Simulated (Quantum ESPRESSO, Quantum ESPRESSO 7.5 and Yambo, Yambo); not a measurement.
**Excitons of MoSeS (2H monolayer (Janus)): kernels and approximations**

Wanted: excitons and ε₂ of MoSeS (2H monolayer (Janus)), with cost.

Main program and level: Quantum ESPRESSO 7.5 and Yambo 5.3.0; PBE and many-body steps on it, plane waves.

## Step 1: The starting structure

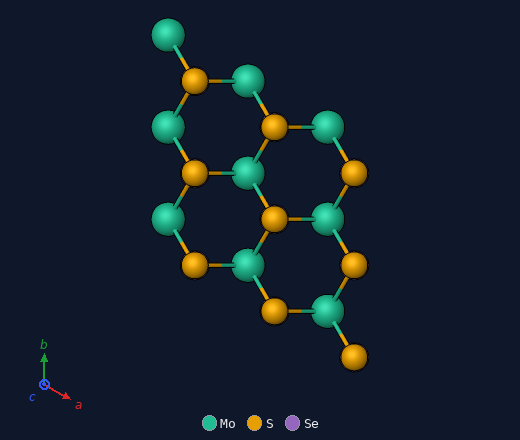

The cell as given, from above (molybdenum teal, sulfur orange, selenium purple). 3×3×1 cells are drawn.

The cell holds 3 atoms: 1 Mo, 1 S and 1 Se. Its edges and angles: a = 3.252 Å, b = 3.252 Å, c = 16.000 Å, α = 90.0°, β = 90.0°, γ = 120.0°. It derives from  ([{'formula': 'MoS2', 'spacegroup': 194, 'source': 'prototype of the bulk crystal'}, {'formula': 'MoSe2', 'spacegroup': 194, 'source': 'prototype of the bulk crystal'}]). Vacuum lies along c.

The structure was relaxed with PBE. The runs that relaxed it are not among those shown.

## Step 2: Empty states on the mesh, 9×9×1 mesh, 102 bands

This step: Quantum ESPRESSO 7.5; DFT, PBE with spin-orbit coupling, plane waves, norm-conserving pseudopotentials.

The sums over transitions need many empty states on a uniform mesh; this step solves for them.

pw.in reads:

```
&control
  calculation = 'nscf'
  prefix = 'x'
  outdir = 'o'
  pseudo_dir = 'pseudo'
/
&system
  ibrav = 0
  nat = 3
  ntyp = 3
  ecutwfc = 104.0
  nbnd = 102
  force_symmorphic = .true.
  noncolin = .true.
  lspinorb = .true.
/
&electrons
  conv_thr = 1e-9
  electron_maxstep = 80
  diago_full_acc = .true.
  diago_thr_init = 5e-6
/
ATOMIC_SPECIES
  Mo 95.95 Mo.upf
  S 32.06 S.upf
  Se 78.971 Se.upf
CELL_PARAMETERS angstrom
  3.2520935078 0.0000000001 0.0000000000
  -1.6260467539 2.8163955932 0.0000000000
  0.0000000000 0.0000000000 16.0000000000
ATOMIC_POSITIONS crystal
  Mo 0.3333333333 0.6666666667 0.5036921170
  S 0.6666666667 0.3333333333 0.5991880264
  Se 0.6666666667 0.3333333333 0.3971198566
K_POINTS automatic
  9 9 1 0 0 0
```

The run is started by

```console
$ OMP_NUM_THREADS=1 mpirun -n 8 pw.x -nk 4 -in pw.in > pw.out
```

Log:

```text
Program PWSCF v.7.5 starts

     This program is part of the open-source Quantum ESPRESSO suite
     for quantum simulation of materials; please cite
         "P. Giannozzi et al., J. Phys.:Condens. Matter 21 395502 (2009);
         "P. Giannozzi et al., J. Phys.:Condens. Matter 29 465901 (2017);
         "P. Giannozzi et al., J. Chem. Phys. 152 154105 (2020);
     in publications or presentations arising from this work. More details at

     Atomic positions and unit cell read from directory:
     o/x.save/

     Message from routine setup:
[...]
15.7758  15.7769  15.8098  15.8170  17.3535  17.3562  17.7872  17.7883
    18.0829  18.0963  18.3526  18.3574  19.1770  19.1889  20.0702  20.0731
    20.8494  20.8509  20.9499  20.9526  21.2847  21.2868

          k =-0.0000 0.3849 0.0000 ( 17715 PWs)   bands (ev):

     [... further k-points ...]

     highest occupied, lowest unoccupied level (ev):     1.2343    2.7061

     XML data file, pseudopotentials, collected wavefunctions

=------------------------------------------------------------------------------=
   JOB DONE.
=------------------------------------------------------------------------------=
```

It took 46 s on 8 MPI ranks of Arm Neoverse V2, shared host; peak memory 1.9 GiB; 6.1 min of CPU time.

Numbers from this step:

* gap: 1.472 eV
* k of the valence top: 0.3333, 0.3333, 0
* k of the conduction bottom: 0.3333, 0.3333, 0
* least direct gap: 1.472 eV
* k points computed: 12
* lowest point of the top converged band, above the valence top: 17.58 eV

On this mesh the gap is 1.472 eV.

The density comes from a self-consistent run that is not shown, made with spin-orbit coupling and fully relativistic files.

## Step 3: Conversion and set-up

This step: Yambo 5.3.0; conversion and set-up on PBE with spin-orbit coupling, plane waves, norm-conserving pseudopotentials.

The states are converted to the many-body program's format and the q mesh is built.

The run is started by

```console
$ (cd o/x.save; p2y > p2y.log; mv SAVE ../..); yambo > setup.log
```

Log:

```text
 Yambo, version 5.3.0

 [02] CORE Variables Setup
 =========================

  [02.01] Unit cells
  ==================

  Cell kind             :  HCP
  Atoms in the cell     :  Mo  S  Se
  number of Mo atoms    :  1
  number of S  atoms    :  1
  number of Se atoms    :  1

  List of atomic masses
  Mass of Mo    :  95.95000
  Mass of S     :  32.06000
  Mass of Se    :  78.97100

  List of atomic coordinates    : [cc]
  Mo1       : -0.30728E-09   3.5481       15.229      order 1
  S1       :   3.07278   1.77407  18.11682  order 2
[...]
K/Q-points units:
 rlu = crystal or reduced units; cc = cartesian coordinates; iku = interal k-units

 Q [ 1]         [rlu]:  0.000000  0.000000  0.000000
 Q [ 2]         [rlu]: -0.37248E-18  0.11111       0.0000
 Q [ 3]         [rlu]: -0.74497E-18  0.22222       0.0000
[...]
Q [ 8]         [rlu]:  0.111111  0.333333  0.000000
 Q [ 9]         [rlu]:  0.111111  0.444444  0.000000
 Q [10]         [rlu]:  0.222222  0.222222  0.000000
 Q [11]         [rlu]:  0.222222  0.333333  0.000000
 Q [12]         [rlu]:  0.333333  0.333333  0.000000

  [03.01] X indexes
  =================

   [03.01.01] Sigma indexes
   ========================

 [06] Game Over & Game summary
```

## Step 4: Screening and self-energy, 9×9×1 mesh, 102 bands, screening to 68 eV

Now the one-shot GW correction: screening in the RPA, then the self-energy of the levels asked for.

This step: G0W0 on PBE with spin-orbit coupling, plane waves, norm-conserving pseudopotentials.

gw1.in reads:

```
HF_and_locXC
gw0
dyson
ppa
em1d
rim_cut
rim_w
RandQpts= 3000000
RandGvec= 100 RL
CUTGeo= "slab z"
RandGvecW= 9 RL
EXXRLvcs= 104 Ry
VXCRLvcs= 416 Ry
Chimod= "HARTREE"
% BndsRnXp
 1 | 102 |
%
NGsBlkXp= 5 Ry
% LongDrXp
 1 | 1 | 0 |
%
% GbndRnge
 1 | 102 |
%
DysSolver= "n"
ExtendOut
PPAPntXp= 27.21138 eV
% QPkrange
 12 | 12 | 41 | 48 |
 1 | 1 | 41 | 48 |
%
```

The run is started by

```console
$ OMP_NUM_THREADS=4 mpirun -n 2 yambo -F gw1.in -J gw1 -C gw1 > gw1.log
```

Log:

```text
 Yambo, version 5.3.0

 [02] CORE Variables Setup
 =========================

  [... cell, symmetries and grids as in the set-up ...]

  [02.05] Energies & Occupations
  ==============================

  [X] === General ===
  [X] Electronic Temperature                        :  0.000000  0.000000 [eV K]
  [X] Bosonic    Temperature                        :  0.000000  0.000000 [eV K]
  [X] Finite Temperature mode                       : no
  [X] El. density                                   :  0.30025E+24 [cm-3]
[...]
QP @ state[ 1 ] b range                          :   41   48
  QP @ state[ 2 ] K range                          :  12  12
  QP @ state[ 2 ] b range                          :   41   48
  GF energies kind                                 : Perdew, Burke & Ernzerhof(X)+Perdew, Burke & Ernzerhof(C)
  GF WF`s kind                                     : Perdew, Burke & Ernzerhof(X)+Perdew, Burke & Ernzerhof(C)
  Xs energies kind                                 : Perdew, Burke & Ernzerhof(X)+Perdew, Burke & Ernzerhof(C)
  Xs WF`s kind                                     : Perdew, Burke & Ernzerhof(X)+Perdew, Burke & Ernzerhof(C)

 [14] Game Over & Game summary
```

This step gave:

* G0W0 gap on the points computed: 2.332 eV
* starting gap on the mesh: 1.472 eV
* k of the valence top: 0.3333, 0.3333, 0
* k of the conduction bottom: 0.3333, 0.3333, 0
* least direct G0W0 gap on the computed points: 2.332 eV

The gap on the mesh goes from 1.47 eV to 2.33 eV, a correction of +0.86 eV.

The gap opens by 0.860 eV; the next steps shift the empty bands rigidly by 0.860 eV.

## Step 5: Excitons

Light makes an electron and a hole together. The Bethe-Salpeter equation adds their screened attraction and their exchange, in a window of bands around the gap.

This step: Bethe-Salpeter equation on PBE with a scissors shift with spin-orbit coupling, plane waves, norm-conserving pseudopotentials.

bse2.in reads:

```
optics
bss
bse
em1s
dipoles
rim_cut
rim_w
RandQpts= 3000000
RandGvec= 100 RL
CUTGeo= "slab z"
RandGvecW= 9 RL
Chimod= "HARTREE"
BSKmod= "SEX"
BSEmod= "resonant"
BSSmod= "d"
BSENGexx= 30 Ry
BSENGBlk= 5 Ry
% BSEQptR
 1 | 1 |
%
% BSEBands
 39 | 52 |
%
% BEnRange
 0 | 7 | eV
%
% BDmRange
 0.1 | 0.1 | eV
%
BEnSteps= 141
% BLongDir
 1 | 0 | 0 |
%
% BndsRnXs
 1 | 70 |
%
NGsBlkXs= 5 Ry
% LongDrXs
 1 | 1 | 0 |
%
% KfnQP_E
 0.86 | 1.0 | 1.0 |
%
WRbsWF
```

The run is started by

```console
$ OMP_NUM_THREADS=4 mpirun -n 2 yambo -F bse2.in -J bse2 -C bse2 > bse2.log
```

Log:

```text
 Yambo, version 5.3.0

 [02] CORE Variables Setup
 =========================

  [... cell, symmetries and grids as in the set-up ...]

  [02.05] Energies & Occupations
  ==============================

  [X] === General ===
  [X] Electronic Temperature                        :  0.000000  0.000000 [eV K]
  [X] Bosonic    Temperature                        :  0.000000  0.000000 [eV K]
  [X] Finite Temperature mode                       : no
  [X] El. density                                   :  0.30025E+24 [cm-3]
  [X] Fermi Level                                   :  1.234250 [eV]

  [X] === Gaps and Widths ===
  [X] Conduction Band Min                           :  1.471802 [eV]
  [X] Valence Band Max                              :  0.000000 [eV]
  [X] Filled Bands                                  :   44
  [X] Empty Bands                                   :   45  102
  [X] Direct Gap                                    :  1.471802 [eV]
  [X] Direct Gap localized at k                     :  12
  [X] Indirect Gap                                  :  1.471802 [eV]
  [X] Indirect Gap between kpts                     :  12  12
  [X] Last valence band width                       :  0.950794 [eV]
  [X] 1st conduction band width                     :  1.188953 [eV]

 [03] Transferred momenta grid and indexing
 ==========================================

 [BZ sampling] Q-grid is User defined and/or read from the database

 IBZ Q-points                                      :  12
 BZ  Q-points                                      :   81

 K/Q-points units:
 rlu = crystal or reduced units; cc = cartesian coordinates; iku = interal k-units

 Q [ 1]         [rlu]:  0.000000  0.000000  0.000000
 Q [ 2]         [rlu]: -0.37248E-18  0.11111       0.0000
 Q [ 3]         [rlu]: -0.74497E-18  0.22222       0.0000
 Q [ 4]         [rlu]: -0.11175E-17  0.33333       0.0000
 Q [ 5]         [rlu]: -0.14899E-17  0.44444       0.0000
 Q [ 6]         [rlu]:  0.111111  0.111111  0.000000
 Q [ 7]         [rlu]:  0.111111  0.222222  0.000000
 Q [ 8]         [rlu]:  0.111111  0.333333  0.000000
 Q [ 9]         [rlu]:  0.111111  0.444444  0.000000
 Q [10]         [rlu]:  0.222222  0.222222  0.000000
 Q [11]         [rlu]:  0.222222  0.333333  0.000000
 Q [12]         [rlu]:  0.333333  0.333333  0.000000

  [03.01] X + BSE indexes
  =======================

   [03.01.01] Sigma indexes
   ========================

 [04] Coloumb potential Random Integration (RIM)
 ===============================================

 Performing RIM of v_slab

  [04.01] RIM initialization
  ==========================

  * Diagonal components only detected *

  8 x (sBL volume)        :  0.024773 [a.u.]
  sBZ random points       :  3000000
  Points outside the sBZ  :  24001124
  RL volume               :  0.250822 [a.u.]
  Integrated volume       :  0.250811 [a.u.]

  [04.02] RIM integrals
  =====================

  Gamma point sphere radius             :  0.030800 [a.u.]
  Points outside the sphere             :  2398760
  [Int_sBZ(q=0) 1/q^2]*(Vol_sBZ)^(-1/3) =:  7.357324
                                 should be <:  7.795600

  Summary of Coulomb integrals for non-metallic bands |Q|[au] RIM/Bare

  Q [1] 0.100000E-4 0.943779 * Q [2] 0.131173 0.942365
  Q [6] 0.227199 1.005655 * Q [3] 0.262346 1.011400
  Q [7] 0.347051 1.013540 * Q [4] 0.393519 1.012379
  Q [10] 0.454397 1.010283 * Q [8] 0.472951 1.009718
  Q [5] 0.524692 1.008232 * Q [11] 0.571770 1.007012
  Q [9] 0.601111 1.006407 * Q [12] 0.681596 1.004993
  Non-periodic chartesian directions : none
  Optical renormalization            :  30.23562 [au]
  Polarizability dimension           : length

 [05] Coloumb potential CutOffslab
 =================================

 Cut directionsZ
 Slab Cutoff:Z
 Symmetry test passed : yes

 [06] External/Internal QP corrections
 =====================================

 [QP_apply] Action to be applied: USER defined scissor

  [06.01]  QP corrections report
  ==============================

  [K+QP] === General ===
[...]
[WR./bse2//ndb.em1s]------------------------------------------------------------
  Brillouin Zone Q/K grids (IBZ/BZ)                :   12   81   12   81
  RL vectors                                       :  21345 [WF]
  Coulomb cutoff potential                         : slab z
  Electronic Temperature                           :  0.000000 [K]
  Bosonic    Temperature                           :  0.000000 [K]
  Static diel. fun.  energies                      : Perdew, Burke & Ernzerhof(X)+Perdew, Burke & Ernzerhof(C)
  wavefunctions                                    : Perdew, Burke & Ernzerhof(X)+Perdew, Burke & Ernzerhof(C)
  Global Gauge                                     : length
  X matrix size                                    :  191
  X band range                                     :    1   70
  X e/h energy range                               : -1.000000 -1.000000 [eV]
  X Time ordering                                  : T
  X Hxc Kernel                                     : HARTREE
  X Drude frequency                                :  0.000000  0.000000
  X poles                                          :  100.0000 [o/o]
  RL vectors in the sum                            :  21345
  [r,Vnl] included                                 : yes
  Field direction                                  :  0.707107E-5  0.707107E-5   0.00000
  BZ energy Double Grid                            : no
  BZ energy DbGd points                            : 0
  BZ Q point size factor                           : -1.000000
  X Optical Averaged directions                    : none

 [09] Bethe Salpeter Equation driver
 ===================================

 [WARNING] Coulomb cutoff at q=0. Default/Suggested Lkind= bar

  [09.01] Bethe Salpeter Equation @q1
  ===================================

   [09.01.01] Transition pre-analysis @q1
   ======================================

   [09.01.02] Transition Groups build-up @q1
   =========================================

   [BSK] Transition groups (total):  24
   [BSK] Size (resonant):   3888
   [BSK]         (total):   3888
   [BSK] N. of matrices :  1

   [09.01.03] Loading Dipoles @q1
   ==============================

   [09.01.04] Independent Particles properties @q1
   ===============================================

   Optical renormalization       :  30.23562 [a.u.]
   Polarizability dimension      : length

   ==========================================================

   [BSE] Exchange components :  2825
   [BSE] Correlation components :   191   627

    [09.01.05.01] RIM-W interpolation
    =================================

    [WARNING] RIM-W works only for 2D semiconductors with slab cutoff
    Found compatible q grid: 2D
    q_min[ 1 ]:  0.11111      0.64209E-11   0.0000     [rlu]
     0.111111  0.055556  0.000000 [iku]
    q_min[ 2 ]:  0.37248E-18  0.11111       0.0000     [rlu]
    -0.39452E-11  0.11111       0.0000     [iku]
    G-vectors :   9
    G-vectors loaded:   61
    Number of interpolated frequencies:  1

    Evaluating coefficients q = 0

    [09.01.05.02] RIM-W integrals
    =============================

    8 x (sBL volume)        :  0.024773 [a.u.]
    sBZ random points       :  3000000
    Points outside the sBZ  :  24001124
    RL volume               :  0.250822 [a.u.]
    Integrated volume       :  0.250811 [a.u.]

    [09.01.05.03] RIM integrals
    ===========================

    Comparison between head Wc = W - v averages: < Wc > [au] RIM-W/RIM

     < -Wc [Q = 1] > 0.293418E-1 0.472942E-4 * < -Wc [Q = 2] > 0.005347 0.005234
     < -Wc [Q = 3] > 0.001109 0.001092 * < -Wc [Q = 4] > 0.395313E-3 0.391847E-3
     < -Wc [Q = 5] > 0.180052E-3 0.178990E-3 * < -Wc [Q = 6] > 0.001572 0.001544
     < -Wc [Q = 7] > 0.549024E-3 0.543595E-3 * < -Wc [Q = 8] > 0.241261E-3 0.239838E-3
     < -Wc [Q = 9] > 0.121483E-3 0.120914E-3 * < -Wc [Q = 10] > 0.269775E-3 0.268200E-3
     < -Wc [Q = 11] > 0.141497E-3 0.140914E-3 * < -Wc [Q = 12] > 0.831909E-4 0.828854E-4

    Comparison between head Wc = W - v averages: < Wc > [au] RIM-W/RIM

     < -Wc [G = 1,G`=0] > 0.293418E-1 0.472942E-4 * < -Wc [G = 2,G`=0] >-0.001352 0.000000
     < -Wc [G = 3,G`=0] >-0.001352 0.000000 * < -Wc [G = 4,G`=0] >-0.430958E-5  0.00000
     < -Wc [G = 5,G`=0] >-0.430917E-5  0.00000 * < -Wc [G = 6,G`=0] > 0.101172E-3  0.00000
     < -Wc [G = 7,G`=0] > 0.101172E-3  0.00000 * < -Wc [G = 8,G`=0] >-0.147256E-4  0.00000
     < -Wc [G = 9,G`=0] >-0.147258E-4  0.00000

    [09.01.05.04] Screened interaction header I/O
    =============================================

    [09.01.05.05] Main kernel loop
    ==============================

    [09.01.05.06] Wave-Function Phases
    ==================================

    [BSE] WF phases found       :  83.23413 [o/o]

   [09.01.06] BSE solver(s) @q1
   ============================

   [09.01.07] Diago Solver @q1
   ===========================

 [12] Game Over & Game summary
```

This step gave:

| Property | Result |
| --- | --- |
| transitions in the window | 3888 |
| direct gap of the transition levels | 2.332 eV |
| lowest state | 1.661 eV |
| first strong exciton (over a fiftieth of the strongest listed) | 1.661 eV |
| binding of the lowest state below the direct gap | 0.6711 eV |

The lowest state lies at 1.661 eV, 0.671 eV under the direct gap.

Lines within 3 meV are set at the lowest of them, and the highest group, which the list may cut short, is left out; lines within 3 meV are set at the lowest of them, and the highest group, which the list may cut short, is left out. Lines of the exciton spectrum (strongest = 100):

```tsv
position (eV)	lines merged	strength, relative
1.661	4	97
1.816	2	0.0
1.843	2	100
2.117	2	0.0
2.163	2	77
2.174	2	0.6
2.193	1	0.0
2.226	3	1.0
2.245	2	0.3
```

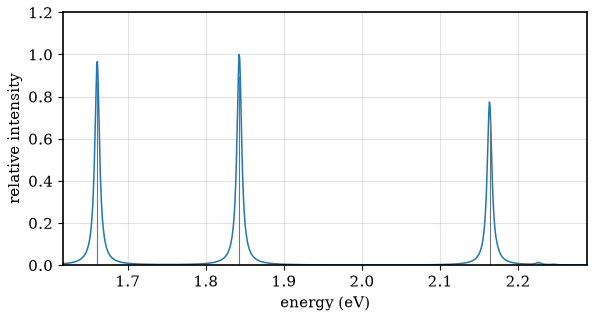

The exciton spectrum, broadened with Lorentzians of width 0.0073 eV; bars mark the lines.

The Im polarisability of the sheet has structure finer than the step of the table below, so its rows give means over 0.5 eV, whole bins alone (the curve runs from 0 to 7 eV). Peaks (eV: height): BSE 2.85: 35.0, 4.10: 17.9; no electron-hole interaction 3.75: 27.7, 4.80: 18.8.

Sheet polarisability (bohr); field along x; broadening 0.1 eV; transition window only. Limits: finite bands, cutoff and mesh; exciton not shown settled in the k mesh. The Im polarisability of the sheet by photon energy; means over each step:

```tsv
photon energy (eV)	BSE	no electron-hole interaction
0.5	0.322	0.168
1.0	0.610	0.247
1.5	3.21	0.419
2.0	7.47	1.32
2.5	21.3	4.90
3.0	29.0	13.9
3.5	16.7	23.1
4.0	14.8	20.0
4.5	8.28	14.9
5.0	6.19	15.0
5.5	2.87	8.35
6.0	2.18	5.53
6.5	0.514	4.24
```

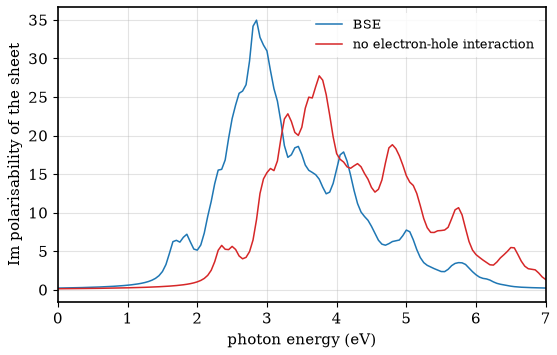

Im polarisability of the sheet against photon energy.

[end of part 1 of 3]

[Paths, hosts, dates, memory and timing lines, banners, echoed tables and standing remarks are left out of the program output.]

[Logs are printed without paths, hosts, clocks, repeated set-up lines and the standing remarks that a program may print on its own settings, such as how far it seeks lower states.]

[Runs of the session that timed out or met a known fault of the program may be left out.]

[Hosts, paths, dates, database ids (printed as entryN), source tags and the programs' standing remarks are cut or masked in the printed files.]
